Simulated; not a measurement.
Si₂H₆O₂: molecular dynamics (part 1 of 4)

Si₂H₆O₂, computed with RKS B3LYP/STO-3G.

It belongs to a series of runs on one base structure; here: dynamics from the last frame of an earlier run. Figures and captions count atoms from 1; the log counts them from 0 in places.

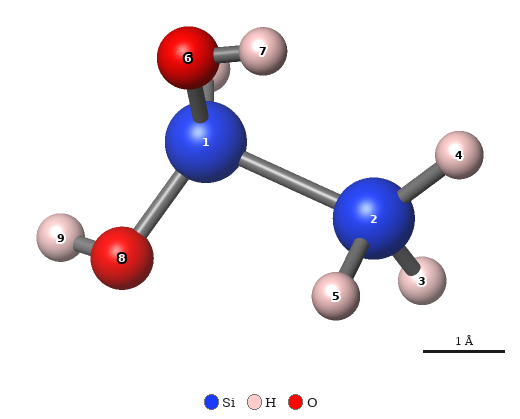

Fig. 1: The starting structure (ball-and-stick view, seen at a tilt; atoms are numbered from 1 in the order of the input). Bond lengths as drawn: H–O 1.00 Å, H–Si 1.46 to 1.52 Å, O–Si 1.68 to 1.78 Å and Si–Si 2.32 Å.

Key numbers:

- outcome: finished
- mean temperature over the second half: 692 K
- trajectory: 250 steps, 125 fs
- ensemble: nve
- temperature in the input: 700.0 K
- time step: 0.5 fs
- potential energy (last step): −19707.2594 eV
- mean-field energy (last step): −19707.2594 eV
- largest force (length of the vector) (last step): 3.772 eV/Å
- hardware: 1 thread of AMD EPYC (Zen 5), 32 GiB of memory available, shared host
- wall time: 2.7 min
- peak memory: 0.12 GiB

Remarks:

So short a trajectory is not equilibrated.

Input file:
```yaml
crystal:
  periodic: [false, false, false]
  atoms:
    - { symbol: Si, position_ang: [-0.014039, -0.129664, -0.107489] }
    - { symbol: Si, position_ang: [-0.028223, -0.066922, 2.207848] }
    - { symbol: H, position_ang: [-1.328433, -0.375466, 2.876916] }
    - { symbol: H, position_ang: [1.043672, -0.713707, 2.963826] }
    - { symbol: H, position_ang: [0.256549, 1.417648, 2.317356] }
    - { symbol: O, position_ang: [1.613776, -0.078891, -0.506203] }
    - { symbol: H, position_ang: [2.065941, -0.300022, 0.359719] }
    - { symbol: O, position_ang: [-1.005062, 1.289092, -0.507162] }
    - { symbol: H, position_ang: [-1.42137, 1.081238, -1.38845] }
    - { symbol: H, position_ang: [-0.471219, -1.44615, -0.637334] }
basis:
  gaussian: { orbitals: STO-3G }
hamiltonian:
  xc: b3lyp
md:
  timestep: 0.5
  n_steps: 250
  ensemble: nve
  temperature: 700.0
  initial_velocities: maxwell_boltzmann
  seed: 712693
```

Launched with:
```bash
dft run input.yaml --threads 1 --pin off --max-ram 2048MiB --backend cpu --events-out ev --progress --plain --runs-dir out
```

Log:
```
Engine: dft, x86_64-unknown-linux-gnu
Functional definition: B3LYP
  parameter a0 = 0.2
  parameter ax = 0.72
  parameter ac = 0.81
  exchange = (1 - a0 - ax)*slater_x + ax*b88_x + a0*exact_x
  correlation = (1 - ac)*vwn_rpa_c + ac*lyp_c
459 factors; integrals over basis functions are off by at most 1.2e-5 eV
mean field evaluation 1: about -19703.2943 eV, gradient 3.3e1 eV
mean field evaluation 2: about -19701.3918 eV, gradient 4.3e1 eV
mean field evaluation 4: about -19707.0413 eV, gradient 1.8e0 eV
mean field evaluation 8: about -19707.0278 eV, gradient 1.8e-2 eV
mean field -19707.02776369 eV, -724.2199124124 hartree, gradient 9.9e-6 eV, S^2 0.000000; 0 other end points of the search recorded, 0 dependent functions left out
the calculation of the forces begins
reference -19707.02795166 eV, -724.2199193201 hartree; 25, 25 occupied and 9, 9 virtual orbitals, 459 factors
md step     0: t =     0.00 fs  T =   700.0 K  F+E_penalty+E_count = -19707.02776369 eV  E_kin = 0.723856 eV  conserved = -19706.30390770 eV  (22 SCF iters)
these checks for a lower state are left out or cut short: starts, cluster_reference, orbital_swaps, neighbouring_geometries, increment
459 factors; integrals over basis functions are off by at most 1.2e-5 eV
mean field evaluation 16: about -19707.0243 eV, gradient 3.5e-3 eV
mean field -19706.99993672 eV, -724.2188897902 hartree, gradient 9.3e-6 eV, S^2 0.000000; 0 other end points of the search recorded, 0 dependent functions left out
the calculation of the forces begins
reference -19707.00012481 eV, -724.2188967024 hartree; 25, 25 occupied and 9, 9 virtual orbitals, 459 factors
md step     1: t =     0.50 fs  T =   673.2 K  F+E_penalty+E_count = -19706.99993672 eV  E_kin = 0.696193 eV  conserved = -19706.30374396 eV  (26 SCF iters)
[... from here on the SCF iterations and repeated set-up lines of each step are left out, up to the last step ...]
md step     2: t =     1.00 fs  T =   644.2 K  F+E_penalty+E_count = -19706.96992776 eV  E_kin = 0.666130 eV  conserved = -19706.30379752 eV  (26 SCF iters)
md step     3: t =     1.50 fs  T =   611.9 K  F+E_penalty+E_count = -19706.93668457 eV  E_kin = 0.632728 eV  conserved = -19706.30395614 eV  (26 SCF iters)
md step     4: t =     2.00 fs  T =   574.2 K  F+E_penalty+E_count = -19706.89779443 eV  E_kin = 0.593778 eV  conserved = -19706.30401653 eV  (26 SCF iters)
md step     5: t =     2.50 fs  T =   530.6 K  F+E_penalty+E_count = -19706.85249170 eV  E_kin = 0.548653 eV  conserved = -19706.30383902 eV  (26 SCF iters)
md step     6: t =     3.00 fs  T =   483.8 K  F+E_penalty+E_count = -19706.80373914 eV  E_kin = 0.500319 eV  conserved = -19706.30342054 eV  (26 SCF iters)
md step     7: t =     3.50 fs  T =   440.4 K  F+E_penalty+E_count = -19706.75826188 eV  E_kin = 0.455389 eV  conserved = -19706.30287325 eV  (26 SCF iters)
md step     8: t =     4.00 fs  T =   408.5 K  F+E_penalty+E_count = -19706.72476830 eV  E_kin = 0.422395 eV  conserved = -19706.30237352 eV  (26 SCF iters)
md step     9: t =     4.50 fs  T =   395.6 K  F+E_penalty+E_count = -19706.71114562 eV  E_kin = 0.409034 eV  conserved = -19706.30211174 eV  (26 SCF iters)
md step    10: t =     5.00 fs  T =   405.4 K  F+E_penalty+E_count = -19706.72146433 eV  E_kin = 0.419223 eV  conserved = -19706.30224156 eV  (26 SCF iters)
md step    11: t =     5.50 fs  T =   436.0 K  F+E_penalty+E_count = -19706.75365229 eV  E_kin = 0.450835 eV  conserved = -19706.30281693 eV  (26 SCF iters)
md step    12: t =     6.00 fs  T =   478.7 K  F+E_penalty+E_count = -19706.79879298 eV  E_kin = 0.495054 eV  conserved = -19706.30373926 eV  (26 SCF iters)
md step    13: t =     6.50 fs  T =   520.3 K  F+E_penalty+E_count = -19706.84280410 eV  E_kin = 0.538056 eV  conserved = -19706.30474844 eV  (26 SCF iters)
md step    14: t =     7.00 fs  T =   546.5 K  F+E_penalty+E_count = -19706.87056608 eV  E_kin = 0.565085 eV  conserved = -19706.30548093 eV  (26 SCF iters)
md step    15: t =     7.50 fs  T =   547.3 K  F+E_penalty+E_count = -19706.87153269 eV  E_kin = 0.565937 eV  conserved = -19706.30559577 eV  (26 SCF iters)
md step    16: t =     8.00 fs  T =   522.1 K  F+E_penalty+E_count = -19706.84482987 eV  E_kin = 0.539886 eV  conserved = -19706.30494417 eV  (26 SCF iters)
md step    17: t =     8.50 fs  T =   481.1 K  F+E_penalty+E_count = -19706.80126314 eV  E_kin = 0.497547 eV  conserved = -19706.30371654 eV  (23 SCF iters)
md step    18: t =     9.00 fs  T =   442.6 K  F+E_penalty+E_count = -19706.76014085 eV  E_kin = 0.457696 eV  conserved = -19706.30244448 eV  (26 SCF iters)
md step    19: t =     9.50 fs  T =   424.9 K  F+E_penalty+E_count = -19706.74111593 eV  E_kin = 0.439363 eV  conserved = -19706.30175258 eV  (26 SCF iters)
md step    20: t =    10.00 fs  T =   438.0 K  F+E_penalty+E_count = -19706.75485515 eV  E_kin = 0.452893 eV  conserved = -19706.30196253 eV  (26 SCF iters)
md step    21: t =    10.50 fs  T =   479.1 K  F+E_penalty+E_count = -19706.79827397 eV  E_kin = 0.495398 eV  conserved = -19706.30287553 eV  (26 SCF iters)
md step    22: t =    11.00 fs  T =   535.2 K  F+E_penalty+E_count = -19706.85741473 eV  E_kin = 0.553466 eV  conserved = -19706.30394830 eV  (26 SCF iters)
md step    23: t =    11.50 fs  T =   590.7 K  F+E_penalty+E_count = -19706.91548209 eV  E_kin = 0.610801 eV  conserved = -19706.30468090 eV  (26 SCF iters)
md step    24: t =    12.00 fs  T =   633.9 K  F+E_penalty+E_count = -19706.96042252 eV  E_kin = 0.655542 eV  conserved = -19706.30488094 eV  (26 SCF iters)
md step    25: t =    12.50 fs  T =   660.9 K  F+E_penalty+E_count = -19706.98811130 eV  E_kin = 0.683458 eV  conserved = -19706.30465356 eV  (26 SCF iters)
md step    26: t =    13.00 fs  T =   673.8 K  F+E_penalty+E_count = -19707.00105236 eV  E_kin = 0.696812 eV  conserved = -19706.30424074 eV  (26 SCF iters)
md step    27: t =    13.50 fs  T =   677.9 K  F+E_penalty+E_count = -19707.00485929 eV  E_kin = 0.700995 eV  conserved = -19706.30386401 eV  (26 SCF iters)
md step    28: t =    14.00 fs  T =   678.1 K  F+E_penalty+E_count = -19707.00488343 eV  E_kin = 0.701239 eV  conserved = -19706.30364433 eV  (25 SCF iters)
md step    29: t =    14.50 fs  T =   677.6 K  F+E_penalty+E_count = -19707.00429541 eV  E_kin = 0.700705 eV  conserved = -19706.30359026 eV  (25 SCF iters)
md step    30: t =    15.00 fs  T =   677.2 K  F+E_penalty+E_count = -19707.00387362 eV  E_kin = 0.700245 eV  conserved = -19706.30362861 eV  (26 SCF iters)
md step    31: t =    15.50 fs  T =   676.4 K  F+E_penalty+E_count = -19707.00309281 eV  E_kin = 0.699448 eV  conserved = -19706.30364471 eV  (26 SCF iters)
md step    32: t =    16.00 fs  T =   675.3 K  F+E_penalty+E_count = -19707.00183822 eV  E_kin = 0.698300 eV  conserved = -19706.30353860 eV  (26 SCF iters)
md step    33: t =    16.50 fs  T =   675.6 K  F+E_penalty+E_count = -19707.00192158 eV  E_kin = 0.698649 eV  conserved = -19706.30327230 eV  (26 SCF iters)
md step    34: t =    17.00 fs  T =   681.5 K  F+E_penalty+E_count = -19707.00759987 eV  E_kin = 0.704682 eV  conserved = -19706.30291751 eV  (26 SCF iters)
md step    35: t =    17.50 fs  T =   697.9 K  F+E_penalty+E_count = -19707.02440211 eV  E_kin = 0.721734 eV  conserved = -19706.30266838 eV  (23 SCF iters)
md step    36: t =    18.00 fs  T =   728.5 K  F+E_penalty+E_count = -19707.05611504 eV  E_kin = 0.753335 eV  conserved = -19706.30278020 eV  (26 SCF iters)
md step    37: t =    18.50 fs  T =   771.3 K  F+E_penalty+E_count = -19707.10095456 eV  E_kin = 0.797543 eV  conserved = -19706.30341190 eV  (25 SCF iters)
md step    38: t =    19.00 fs  T =   817.0 K  F+E_penalty+E_count = -19707.14932434 eV  E_kin = 0.844871 eV  conserved = -19706.30445311 eV  (25 SCF iters)
md step    39: t =    19.50 fs  T =   851.1 K  F+E_penalty+E_count = -19707.18562750 eV  E_kin = 0.880125 eV  conserved = -19706.30550248 eV  (26 SCF iters)
md step    40: t =    20.00 fs  T =   859.0 K  F+E_penalty+E_count = -19707.19436533 eV  E_kin = 0.888311 eV  conserved = -19706.30605450 eV  (26 SCF iters)
md step    41: t =    20.50 fs  T =   833.5 K  F+E_penalty+E_count = -19707.16772829 eV  E_kin = 0.861957 eV  conserved = -19706.30577141 eV  (26 SCF iters)
md step    42: t =    21.00 fs  T =   779.4 K  F+E_penalty+E_count = -19707.11060043 eV  E_kin = 0.805919 eV  conserved = -19706.30468122 eV  (26 SCF iters)
md step    43: t =    21.50 fs  T =   712.5 K  F+E_penalty+E_count = -19707.04002708 eV  E_kin = 0.736826 eV  conserved = -19706.30320094 eV  (26 SCF iters)
md step    44: t =    22.00 fs  T =   654.5 K  F+E_penalty+E_count = -19706.97880055 eV  E_kin = 0.676832 eV  conserved = -19706.30196813 eV  (25 SCF iters)
md step    45: t =    22.50 fs  T =   623.1 K  F+E_penalty+E_count = -19706.94584342 eV  E_kin = 0.644335 eV  conserved = -19706.30150862 eV  (26 SCF iters)
md step    46: t =    23.00 fs  T =   625.1 K  F+E_penalty+E_count = -19706.94832157 eV  E_kin = 0.646381 eV  conserved = -19706.30194035 eV  (26 SCF iters)
md step    47: t =    23.50 fs  T =   654.5 K  F+E_penalty+E_count = -19706.97976219 eV  E_kin = 0.676815 eV  conserved = -19706.30294725 eV  (26 SCF iters)
md step    48: t =    24.00 fs  T =   696.8 K  F+E_penalty+E_count = -19707.02460182 eV  E_kin = 0.720573 eV  conserved = -19706.30402901 eV  (26 SCF iters)
md step    49: t =    24.50 fs  T =   735.8 K  F+E_penalty+E_count = -19707.06567179 eV  E_kin = 0.760886 eV  conserved = -19706.30478533 eV  (26 SCF iters)
md step    50: t =    25.00 fs  T =   759.5 K  F+E_penalty+E_count = -19707.09045598 eV  E_kin = 0.785416 eV  conserved = -19706.30503981 eV  (26 SCF iters)
md step    51: t =    25.50 fs  T =   763.3 K  F+E_penalty+E_count = -19707.09412337 eV  E_kin = 0.789310 eV  conserved = -19706.30481354 eV  (26 SCF iters)
md step    52: t =    26.00 fs  T =   749.7 K  F+E_penalty+E_count = -19707.07951287 eV  E_kin = 0.775269 eV  conserved = -19706.30424421 eV  (26 SCF iters)
md step    53: t =    26.50 fs  T =   726.7 K  F+E_penalty+E_count = -19707.05498747 eV  E_kin = 0.751416 eV  conserved = -19706.30357186 eV  (23 SCF iters)
md step    54: t =    27.00 fs  T =   703.7 K  F+E_penalty+E_count = -19707.03076986 eV  E_kin = 0.727713 eV  conserved = -19706.30305691 eV  (25 SCF iters)
md step    55: t =    27.50 fs  T =   688.6 K  F+E_penalty+E_count = -19707.01491438 eV  E_kin = 0.712052 eV  conserved = -19706.30286217 eV  (25 SCF iters)
md step    56: t =    28.00 fs  T =   684.5 K  F+E_penalty+E_count = -19707.01079021 eV  E_kin = 0.707847 eV  conserved = -19706.30294276 eV  (25 SCF iters)
md step    57: t =    28.50 fs  T =   691.0 K  F+E_penalty+E_count = -19707.01764060 eV  E_kin = 0.714551 eV  conserved = -19706.30308940 eV  (25 SCF iters)
md step    58: t =    29.00 fs  T =   706.4 K  F+E_penalty+E_count = -19707.03357353 eV  E_kin = 0.730461 eV  conserved = -19706.30311251 eV  (26 SCF iters)
md step    59: t =    29.50 fs  T =   730.4 K  F+E_penalty+E_count = -19707.05833462 eV  E_kin = 0.755338 eV  conserved = -19706.30299694 eV  (26 SCF iters)
md step    60: t =    30.00 fs  T =   764.6 K  F+E_penalty+E_count = -19707.09359312 eV  E_kin = 0.790693 eV  conserved = -19706.30289965 eV  (26 SCF iters)
md step    61: t =    30.50 fs  T =   810.0 K  F+E_penalty+E_count = -19707.14067916 eV  E_kin = 0.837648 eV  conserved = -19706.30303141 eV  (25 SCF iters)
md step    62: t =    31.00 fs  T =   864.5 K  F+E_penalty+E_count = -19707.19750365 eV  E_kin = 0.893987 eV  conserved = -19706.30351678 eV  (25 SCF iters)
md step    63: t =    31.50 fs  T =   921.0 K  F+E_penalty+E_count = -19707.25673195 eV  E_kin = 0.952417 eV  conserved = -19706.30431507 eV  (26 SCF iters)
md step    64: t =    32.00 fs  T =   968.3 K  F+E_penalty+E_count = -19707.30647570 eV  E_kin = 1.001268 eV  conserved = -19706.30520803 eV  (26 SCF iters)
md step    65: t =    32.50 fs  T =   993.9 K  F+E_penalty+E_count = -19707.33367617 eV  E_kin = 1.027818 eV  conserved = -19706.30585806 eV  (26 SCF iters)
md step    66: t =    33.00 fs  T =   989.6 K  F+E_penalty+E_count = -19707.32926190 eV  E_kin = 1.023333 eV  conserved = -19706.30592909 eV  (26 SCF iters)
md step    67: t =    33.50 fs  T =   955.3 K  F+E_penalty+E_count = -19707.29315886 eV  E_kin = 0.987900 eV  conserved = -19706.30525923 eV  (26 SCF iters)
md step    68: t =    34.00 fs  T =   901.8 K  F+E_penalty+E_count = -19707.23651894 eV  E_kin = 0.932500 eV  conserved = -19706.30401887 eV  (25 SCF iters)
md step    69: t =    34.50 fs  T =   847.3 K  F+E_penalty+E_count = -19707.17893148 eV  E_kin = 0.876221 eV  conserved = -19706.30271023 eV  (25 SCF iters)
md step    70: t =    35.00 fs  T =   811.2 K  F+E_penalty+E_count = -19707.14076939 eV  E_kin = 0.838841 eV  conserved = -19706.30192833 eV  (25 SCF iters)
md step    71: t =    35.50 fs  T =   804.8 K  F+E_penalty+E_count = -19707.13423371 eV  E_kin = 0.832218 eV  conserved = -19706.30201549 eV  (25 SCF iters)
md step    72: t =    36.00 fs  T =   827.0 K  F+E_penalty+E_count = -19707.15811538 eV  E_kin = 0.855234 eV  conserved = -19706.30288172 eV  (22 SCF iters)
md step    73: t =    36.50 fs  T =   865.4 K  F+E_penalty+E_count = -19707.19899198 eV  E_kin = 0.894893 eV  conserved = -19706.30409882 eV  (25 SCF iters)
md step    74: t =    37.00 fs  T =   901.7 K  F+E_penalty+E_count = -19707.23761229 eV  E_kin = 0.932453 eV  conserved = -19706.30515916 eV  (26 SCF iters)
md step    75: t =    37.50 fs  T =   919.7 K  F+E_penalty+E_count = -19707.25674475 eV  E_kin = 0.951048 eV  conserved = -19706.30569639 eV  (26 SCF iters)
md step    76: t =    38.00 fs  T =   910.3 K  F+E_penalty+E_count = -19707.24693789 eV  E_kin = 0.941316 eV  conserved = -19706.30562218 eV  (26 SCF iters)
md step    77: t =    38.50 fs  T =   873.4 K  F+E_penalty+E_count = -19707.20825401 eV  E_kin = 0.903179 eV  conserved = -19706.30507544 eV  (26 SCF iters)
md step    78: t =    39.00 fs  T =   816.3 K  F+E_penalty+E_count = -19707.14839345 eV  E_kin = 0.844090 eV  conserved = -19706.30430340 eV  (26 SCF iters)
md step    79: t =    39.50 fs  T =   749.9 K  F+E_penalty+E_count = -19707.07898812 eV  E_kin = 0.775453 eV  conserved = -19706.30353519 eV  (26 SCF iters)
md step    80: t =    40.00 fs  T =   685.7 K  F+E_penalty+E_count = -19707.01198086 eV  E_kin = 0.709063 eV  conserved = -19706.30291756 eV  (26 SCF iters)
md step    81: t =    40.50 fs  T =   633.1 K  F+E_penalty+E_count = -19706.95716466 eV  E_kin = 0.654654 eV  conserved = -19706.30251027 eV  (25 SCF iters)
md step    82: t =    41.00 fs  T =   598.3 K  F+E_penalty+E_count = -19706.92104873 eV  E_kin = 0.618733 eV  conserved = -19706.30231623 eV  (25 SCF iters)
md step    83: t =    41.50 fs  T =   584.4 K  F+E_penalty+E_count = -19706.90667997 eV  E_kin = 0.604367 eV  conserved = -19706.30231293 eV  (25 SCF iters)
md step    84: t =    42.00 fs  T =   591.3 K  F+E_penalty+E_count = -19706.91395191 eV  E_kin = 0.611479 eV  conserved = -19706.30247315 eV  (25 SCF iters)
md step    85: t =    42.50 fs  T =   616.3 K  F+E_penalty+E_count = -19706.94008598 eV  E_kin = 0.637318 eV  conserved = -19706.30276778 eV  (25 SCF iters)
md step    86: t =    43.00 fs  T =   654.7 K  F+E_penalty+E_count = -19706.98020311 eV  E_kin = 0.677038 eV  conserved = -19706.30316501 eV  (25 SCF iters)
md step    87: t =    43.50 fs  T =   700.5 K  F+E_penalty+E_count = -19707.02798233 eV  E_kin = 0.724363 eV  conserved = -19706.30361964 eV  (25 SCF iters)
md step    88: t =    44.00 fs  T =   746.8 K  F+E_penalty+E_count = -19707.07638931 eV  E_kin = 0.772288 eV  conserved = -19706.30410167 eV  (25 SCF iters)
md step    89: t =    44.50 fs  T =   786.9 K  F+E_penalty+E_count = -19707.11825676 eV  E_kin = 0.813677 eV  conserved = -19706.30457941 eV  (25 SCF iters)
md step    90: t =    45.00 fs  T =   814.1 K  F+E_penalty+E_count = -19707.14686118 eV  E_kin = 0.841887 eV  conserved = -19706.30497438 eV  (22 SCF iters)
md step    91: t =    45.50 fs  T =   824.0 K  F+E_penalty+E_count = -19707.15716865 eV  E_kin = 0.852059 eV  conserved = -19706.30510993 eV  (26 SCF iters)
md step    92: t =    46.00 fs  T =   815.8 K  F+E_penalty+E_count = -19707.14840441 eV  E_kin = 0.843636 eV  conserved = -19706.30476834 eV  (26 SCF iters)
md step    93: t =    46.50 fs  T =   796.0 K  F+E_penalty+E_count = -19707.12698267 eV  E_kin = 0.823080 eV  conserved = -19706.30390248 eV  (26 SCF iters)
md step    94: t =    47.00 fs  T =   777.5 K  F+E_penalty+E_count = -19707.10679266 eV  E_kin = 0.803960 eV  conserved = -19706.30283231 eV  (26 SCF iters)
md step    95: t =    47.50 fs  T =   775.8 K  F+E_penalty+E_count = -19707.10438564 eV  E_kin = 0.802283 eV  conserved = -19706.30210252 eV  (26 SCF iters)
md step    96: t =    48.00 fs  T =   801.5 K  F+E_penalty+E_count = -19707.13093074 eV  E_kin = 0.828821 eV  conserved = -19706.30210986 eV  (26 SCF iters)
md step    97: t =    48.50 fs  T =   854.5 K  F+E_penalty+E_count = -19707.18638578 eV  E_kin = 0.883580 eV  conserved = -19706.30280538 eV  (26 SCF iters)
md step    98: t =    49.00 fs  T =   924.8 K  F+E_penalty+E_count = -19707.26006522 eV  E_kin = 0.956280 eV  conserved = -19706.30378516 eV  (26 SCF iters)
md step    99: t =    49.50 fs  T =   997.8 K  F+E_penalty+E_count = -19707.33644626 eV  E_kin = 1.031821 eV  conserved = -19706.30462483 eV  (26 SCF iters)
md step   100: t =    50.00 fs  T =  1060.3 K  F+E_penalty+E_count = -19707.40153680 eV  E_kin = 1.096418 eV  conserved = -19706.30511889 eV  (25 SCF iters)
md step   101: t =    50.50 fs  T =  1103.4 K  F+E_penalty+E_count = -19707.44628043 eV  E_kin = 1.141001 eV  conserved = -19706.30527909 eV  (26 SCF iters)
md step   102: t =    51.00 fs  T =  1123.3 K  F+E_penalty+E_count = -19707.46679234 eV  E_kin = 1.161591 eV  conserved = -19706.30520178 eV  (26 SCF iters)
md step   103: t =    51.50 fs  T =  1120.1 K  F+E_penalty+E_count = -19707.46320717 eV  E_kin = 1.158255 eV  conserved = -19706.30495264 eV  (26 SCF iters)
md step   104: t =    52.00 fs  T =  1096.9 K  F+E_penalty+E_count = -19707.43879774 eV  E_kin = 1.134259 eV  conserved = -19706.30453876 eV  (26 SCF iters)
md step   105: t =    52.50 fs  T =  1059.8 K  F+E_penalty+E_count = -19707.39982439 eV  E_kin = 1.095872 eV  conserved = -19706.30395262 eV  (26 SCF iters)
md step   106: t =    53.00 fs  T =  1017.5 K  F+E_penalty+E_count = -19707.35544123 eV  E_kin = 1.052181 eV  conserved = -19706.30326007 eV  (26 SCF iters)
md step   107: t =    53.50 fs  T =   980.4 K  F+E_penalty+E_count = -19707.31647650 eV  E_kin = 1.013836 eV  conserved = -19706.30264073 eV  (23 SCF iters)
md step   108: t =    54.00 fs  T =   957.6 K  F+E_penalty+E_count = -19707.29254267 eV  E_kin = 0.990212 eV  conserved = -19706.30233066 eV  (25 SCF iters)
md step   109: t =    54.50 fs  T =   953.5 K  F+E_penalty+E_count = -19707.28842438 eV  E_kin = 0.985946 eV  conserved = -19706.30247874 eV  (25 SCF iters)
md step   110: t =    55.00 fs  T =   965.9 K  F+E_penalty+E_count = -19707.30187724 eV  E_kin = 0.998844 eV  conserved = -19706.30303288 eV  (25 SCF iters)
md step   111: t =    55.50 fs  T =   986.9 K  F+E_penalty+E_count = -19707.32437057 eV  E_kin = 1.020572 eV  conserved = -19706.30379815 eV  (25 SCF iters)
md step   112: t =    56.00 fs  T =  1005.3 K  F+E_penalty+E_count = -19707.34409667 eV  E_kin = 1.039532 eV  conserved = -19706.30456497 eV  (26 SCF iters)
md step   113: t =    56.50 fs  T =  1009.7 K  F+E_penalty+E_count = -19707.34929652 eV  E_kin = 1.044099 eV  conserved = -19706.30519769 eV  (25 SCF iters)
md step   114: t =    57.00 fs  T =   991.2 K  F+E_penalty+E_count = -19707.33057985 eV  E_kin = 1.024974 eV  conserved = -19706.30560619 eV  (25 SCF iters)
```
